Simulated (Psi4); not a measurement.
## Run report: C₂H₇NOSi, single-point calculation

- system: C₂H₇NOSi, SMILES C[SiH]1OC1N
- method: HF/def2-TZVPP, RHF (Psi4 1.11)

The geometry comes from this level: PBE0-D4/def2-TZVP.

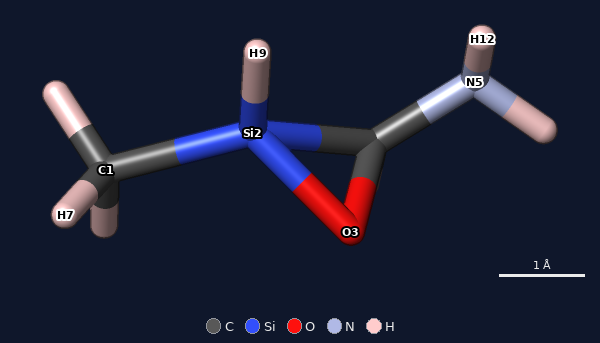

*The structure (stick view, seen at a tilt; atoms are numbered from 1 in the order of the input).*

Bond lengths as drawn: C–H 1.09 Å, C–N 1.40 Å, C–O 1.52 Å, C–Si 1.81 to 1.85 Å, H–N 1.01 Å, H–Si 1.49 Å and O–Si 1.65 Å.

**Summary**

```csv
quantity,value
outcome,converged
total energy,−498.143232 hartree
basis functions,264
HOMO,−9.95 eV
LUMO,3.20 eV
dipole moment,1.82 D
hardware,"1 thread of INTEL XEON PLATINUM @ 2.30GHz (Emerald Rapids), 24 GiB of memory available, shared host"
wall time,3.3 s
peak memory,0.58 GiB
```

**The input (c2h7nosi.in)**
```
memory 1600 MB

molecule {
  0 1
  C     -1.366800     0.935600     1.385500
  Si     0.173400     0.417300     0.497600
  O      0.615400    -1.176200     0.503800
  C      0.245200    -0.729600    -0.903600
  N      1.244100    -0.790000    -1.882400
  H     -1.675100     1.935800     1.069900
  H     -1.190000     0.966100     2.464300
  H     -2.181700     0.236900     1.189200
  H      1.276900     1.397500     0.670500
  H     -0.651900    -1.266900    -1.206600
  H      1.525100    -1.739600    -2.094700
  H      2.062600    -0.242100    -1.659600
  units angstrom
  symmetry c1
}

set basis def2-TZVPP
set scf_type df
set scf_initial_accelerator none

e_tot, wfn = energy("hf", return_wfn=True)
```

Run as:
```bash
psi4 c2h7nosi.in c2h7nosi.out -n 1
```

**Log**
```
Psi4 1.11 release

   => Loading Basis Set <=

    Name: DEF2-TZVPP
    Role: ORBITAL
    Keyword: BASIS

         ---------------------------------------------------------
                                   SCF
                              RHF Reference
                        1 Threads,   1525 MiB Core
         ---------------------------------------------------------

  ==> Geometry <==

    Molecular point group: c1
    Full point group: C1

    Geometry (in Angstrom), charge = 0, multiplicity = 1:

       Center              X                  Y                   Z               Mass
    ------------   -----------------  -----------------  -----------------  -----------------
         C           -1.566911524039     1.097693108937     1.364839944303    12.000000000000
         SI          -0.026711524039     0.579393108937     0.476939944303    27.976926534650
         O            0.415288475961    -1.014106891063     0.483139944303    15.994914619570
         C            0.045088475961    -0.567506891063    -0.924260055697    12.000000000000
         N            1.043988475961    -0.627906891063    -1.903060055697    14.003074004430
         H           -1.875211524039     2.097893108937     1.049239944303     1.007825032230
         H           -1.390111524039     1.128193108937     2.443639944303     1.007825032230
         H           -2.381811524039     0.398993108937     1.168539944303     1.007825032230
         H            1.076788475961     1.559593108937     0.649839944303     1.007825032230
         H           -0.852011524039    -1.104806891063    -1.227260055697     1.007825032230
         H            1.324988475961    -1.577506891063    -2.115360055697     1.007825032230
         H            1.862488475961    -0.080006891063    -1.680260055697     1.007825032230

  Running in c1 symmetry.

  Rotational constants: A =      0.35541  B =      0.08039  C =      0.07641 [cm^-1]
  Rotational constants: A =  10655.07205  B =   2409.89150  C =   2290.70497 [MHz]
  Nuclear repulsion =  235.537307420849601

  Charge       = 0
  Multiplicity = 1
  Electrons    = 48
  Nalpha       = 24
  Nbeta        = 24

  ==> Algorithm <==

  SCF Algorithm Type is DF.
  DIIS enabled.
  MOM disabled.
  Fractional occupation disabled.
  Guess Type is SAD.
  Energy threshold   = 1.00e-06
  Density threshold  = 1.00e-06
  Integral threshold = 1.00e-12

  ==> Primary Basis <==

  Basis Set: DEF2-TZVPP
    Blend: DEF2-TZVPP
    Number of shells: 100
    Number of basis functions: 264
    Number of Cartesian functions: 297
    Spherical Harmonics?: true
    Max angular momentum: 3

   => Loading Basis Set <=

    Name: (DEF2-TZVPP AUX)
    Role: JKFIT
    Keyword: DF_BASIS_SCF

  ==> Integral Setup <==

  DFHelper Memory: AOs need 0.285 GiB; user supplied 1.118 GiB.
  SCF_SUBTYPE=INCORE selected. In-core MEM_DF algorithm will be used.
  Using in-core AOs.

  ==> MemDFJK: Density-Fitted J/K Matrices <==

    J tasked:                   Yes
    K tasked:                   Yes
    wK tasked:                   No
    Memory [MiB]:              1144
    Algorithm:                 Core
    Schwarz Cutoff:           1E-12
    Mask sparsity (%):       7.4380
    Fitting Condition:        1E-10

   => Auxiliary Basis Set <=

  Basis Set: (DEF2-TZVPP AUX)
    Blend: DEF2-UNIVERSAL-JKFIT
    Number of shells: 180
    Number of basis functions: 558
    Number of Cartesian functions: 659
    Spherical Harmonics?: true
    Max angular momentum: 4

  Minimum eigenvalue in the overlap matrix is 3.5334225002E-04.
  Reciprocal condition number of the overlap matrix is 4.4354960012E-05.
    Using symmetric orthogonalization.

  ==> Pre-Iterations <==

  SCF Guess: Superposition of Atomic Densities via on-the-fly atomic UHF (no occupation information).

   -------------------------
    Irrep   Nso     Nmo
   -------------------------
     A        264     264
   -------------------------
    Total     264     264
   -------------------------

  ==> Iterations <==

                           Total Energy        Delta E     RMS |[F,P]|

   @DF-RHF iter SAD:  -497.39226468846624   -4.97392e+02   0.00000e+00
   @DF-RHF iter   1:  -497.94060822187555   -5.48344e-01   2.40241e-03 DIIS
   @DF-RHF iter   2:  -498.08945311605919   -1.48845e-01   1.39937e-03 DIIS
   @DF-RHF iter   3:  -498.13988597723937   -5.04329e-02   2.63796e-04 DIIS
   @DF-RHF iter   4:  -498.14267883420632   -2.79286e-03   1.08945e-04 DIIS
   @DF-RHF iter   5:  -498.14320128814836   -5.22454e-04   2.22088e-05 DIIS
   @DF-RHF iter   6:  -498.14322862900838   -2.73409e-05   6.91331e-06 DIIS
   @DF-RHF iter   7:  -498.14323187440658   -3.24540e-06   2.00004e-06 DIIS
   @DF-RHF iter   8:  -498.14323223391682   -3.59510e-07   7.17166e-07 DIIS
  Energy and wave function converged.

  ==> Post-Iterations <==

    Orbital Energies [Eh]
    ---------------------

    Doubly Occupied:

       1A    -68.784046     2A    -20.527906     3A    -15.546272
       4A    -11.285608     5A    -11.222313     6A     -6.132304
       7A     -4.239564     8A     -4.239126     9A     -4.238329
      10A     -1.324424    11A     -1.175438    12A     -0.963637
      13A     -0.844149    14A     -0.712026    15A     -0.653807
      16A     -0.624213    17A     -0.590227    18A     -0.577166
      19A     -0.571723    20A     -0.529807    21A     -0.489125
      22A     -0.439307    23A     -0.419953    24A     -0.365508

    Virtual:

      25A      0.117576    26A      0.127763    27A      0.148572
      28A      0.168478    29A      0.190735    30A      0.196433
      31A      0.204740    32A      0.221643    33A      0.251841
      34A      0.265608    35A      0.288402    36A      0.294603
      37A      0.305765    38A      0.321429    39A      0.349940
      40A      0.354121    41A      0.382526    42A      0.398517
      43A      0.419387    44A      0.432349    45A      0.452781
      46A      0.464488    47A      0.487194    48A      0.509082
      49A      0.524042    50A      0.552532    51A      0.558622
      52A      0.574439    53A      0.605431    54A      0.613285
      55A      0.623405    56A      0.636282    57A      0.652032
      58A      0.679770    59A      0.696084    60A      0.700487
      61A      0.722639    62A      0.738537    63A      0.762611
      64A      0.806510    65A      0.830216    66A      0.839044
      67A      0.886191    68A      0.912280    69A      0.923754
      70A      0.984298    71A      0.989535    72A      1.017646
      73A      1.025463    74A      1.054347    75A      1.061487
      76A      1.077293    77A      1.108384    78A      1.120001
      79A      1.138957    80A      1.148010    81A      1.159327
      82A      1.190857    83A      1.220228    84A      1.242970
      85A      1.260743    86A      1.273804    87A      1.293400
      88A      1.314603    89A      1.320453    90A      1.336466
      91A      1.356292    92A      1.388592    93A      1.404645
      94A      1.427994    95A      1.437243    96A      1.477896
      97A      1.492388    98A      1.504892    99A      1.528371
     100A      1.564295   101A      1.570257   102A      1.612789
     103A      1.631320   104A      1.638307   105A      1.695346
     106A      1.705976   107A      1.712435   108A      1.719146
     109A      1.732175   110A      1.760784   111A      1.771515
     112A      1.804407   113A      1.814739   114A      1.852465
     115A      1.870777   116A      1.881727   117A      1.921401
     118A      1.962003   119A      2.014933   120A      2.044046
     121A      2.105651   122A      2.134153   123A      2.219786
     124A      2.226578   125A      2.295892   126A      2.350646
     127A      2.405510   128A      2.441931   129A      2.500208
     130A      2.554052   131A      2.592897   132A      2.631919
     133A      2.663055   134A      2.790442   135A      2.835198
     136A      2.846480   137A      2.910958   138A      2.965809
     139A      3.024239   140A      3.075362   141A      3.111022
     142A      3.137593   143A      3.166704   144A      3.184785
     145A      3.202462   146A      3.230639   147A      3.267445
     148A      3.279697   149A      3.288692   150A      3.302011
     151A      3.322612   152A      3.345343   153A      3.381788
     154A      3.416983   155A      3.431440   156A      3.444938
     157A      3.460852   158A      3.475880   159A      3.502562
     160A      3.532007   161A      3.575067   162A      3.596134
     163A      3.607509   164A      3.638724   165A      3.679911
     166A      3.706195   167A      3.720766   168A      3.741583
     169A      3.745238   170A      3.771313   171A      3.797358
     172A      3.812027   173A      3.841309   174A      3.846770
     175A      3.869012   176A      3.891879   177A      3.913454
     178A      3.965252   179A      3.971763   180A      3.974285
     181A      4.001677   182A      4.058694   183A      4.099107
     184A      4.126077   185A      4.139329   186A      4.166872
     187A      4.173481   188A      4.209549   189A      4.218813
     190A      4.237750   191A      4.263714   192A      4.319032
     193A      4.322424   194A      4.359217   195A      4.370151
     196A      4.389896   197A      4.408693   198A      4.415697
     199A      4.437877   200A      4.459749   201A      4.496797
     202A      4.559249   203A      4.576959   204A      4.610994
     205A      4.647726   206A      4.745179   207A      4.830592
     208A      4.847341   209A      4.854232   210A      4.885166
     211A      4.920873   212A      4.967236   213A      4.994286
     214A      5.014092   215A      5.055443   216A      5.071725
     217A      5.142180   218A      5.209045   219A      5.252194
     220A      5.319976   221A      5.397382   222A      5.407914
     223A      5.430666   224A      5.437050   225A      5.465091
     226A      5.497465   227A      5.510622   228A      5.563955
     229A      5.621053   230A      5.635393   231A      5.662967
     232A      5.668519   233A      5.721089   234A      5.747786
     235A      5.826023   236A      5.847563   237A      5.905431
     238A      5.958083   239A      5.990376   240A      5.995082
     241A      6.024953   242A      6.073972   243A      6.112656
     244A      6.161964   245A      6.288866   246A      6.322090
     247A      6.435911   248A      6.489966   249A      6.580189
     250A      6.858610   251A      6.961149   252A      7.035414
     253A      7.194681   254A      7.253680   255A      7.287299
     256A      7.333741   257A      7.380299   258A      7.618957
     259A      8.024182   260A     13.233636   261A     24.085483
     262A     24.527269   263A     34.000094   264A     45.455032

    Final Occupation by Irrep:
              A
    DOCC [    24 ]
    NA   [    24 ]
    NB   [    24 ]

  @DF-RHF Final Energy:  -498.14323223391682

   => Energetics <=

    Nuclear Repulsion Energy =            235.5373074208496007
    One-Electron Energy =               -1154.3691475169059686
    Two-Electron Energy =                 420.6886078621395200
    Total Energy =                       -498.1432322339168195

Computation Completed

Properties will be evaluated at   0.000000,   0.000000,   0.000000 [a0]

Properties computed using the SCF density matrix

 Multipole Moments:

 ------------------------------------------------------------------------------------
     Multipole            Electronic (a.u.)      Nuclear  (a.u.)        Total (a.u.)
 ------------------------------------------------------------------------------------

 L = 1.  Multiply by 2.5417464519 to convert [e a0] to [Debye]
 Dipole X            :          1.8307979           -2.0967516           -0.2659537
 Dipole Y            :         -1.6272650            2.2804633            0.6531984
 Dipole Z            :         -0.1595376            0.2885939            0.1290564
 Magnitude           :                                                    0.7169763

 ------------------------------------------------------------------------------------

	total time  =          2 seconds =       0.03 minutes

    Psi4 run time: 0:00:02.52
```

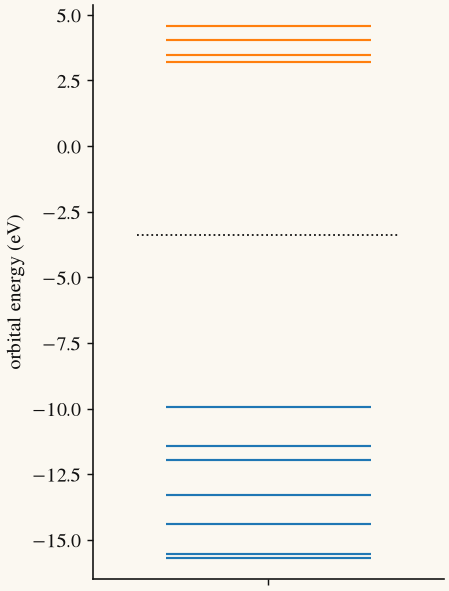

*Orbital energies near the frontier; the dotted line parts filled from empty levels, and levels within 0.02 eV of each other stand side by side.*

Highest filled −9.95 eV, lowest empty 3.20 eV, 13.15 eV apart.
